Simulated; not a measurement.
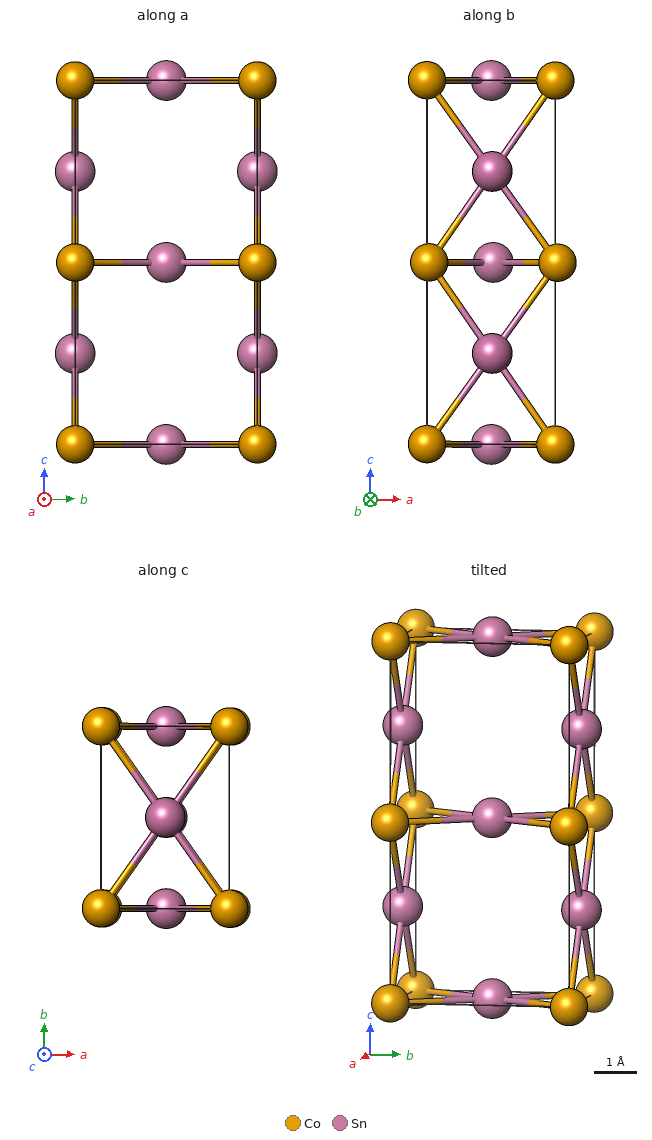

Drawn in the ball-and-stick manner and seen along the a axis, along the b axis, along the c axis and slightly off an axis. The box is the unit cell; atoms on or close to its faces, edges and corners are drawn wherever they repeat.

Lattice parameters: a = 3.1193 Å, b = 4.4274 Å, c = 8.8425 Å, α = 89.998°, β = 90.171°, γ = 90.147°.

**Convert the drawing into a CIF in P1 with every atom of the cell, with free fractional coordinates to two decimals.**

```cif
data_structure
_symmetry_space_group_name_H-M 'P 1'
_symmetry_Int_Tables_number 1
_cell_length_a 3.1193
_cell_length_b 4.4274
_cell_length_c 8.8425
_cell_angle_alpha 89.998
_cell_angle_beta 90.171
_cell_angle_gamma 90.147
_cell_volume 122.12
loop_
_atom_site_label
_atom_site_type_symbol
_atom_site_fract_x
_atom_site_fract_y
_atom_site_fract_z
_atom_site_occupancy
Co1 Co 0.00 0.00 0.00 1
Co2 Co 0.02 0.00 0.50 1
Sn1 Sn 0.50 0.50 0.00 1
Sn2 Sn 0.52 0.50 0.50 1
Sn3 Sn 0.51 0.00 0.25 1
Sn4 Sn 0.51 0.00 0.75 1
```

It goes back to a random cell made by a generator, so it need not be a real form of the compound. What is shown is the relaxed result from the program, DFT PBE, scalar-relativistic, plane waves, PAW.

Run time: the PBE cell relaxation behind this (6 atoms in its input) took 5.2 min of wall time on one thread of Intel Xeon Platinum 8259CL (Skylake/Cascade Lake), with a peak memory of 0.78 GiB. Launch command: `dft run input.yaml --threads 1 --pin off --max-ram 2560MiB --backend cpu --events-out ev --progress --plain --runs-dir out`. The host was shared, and the program was a development build.
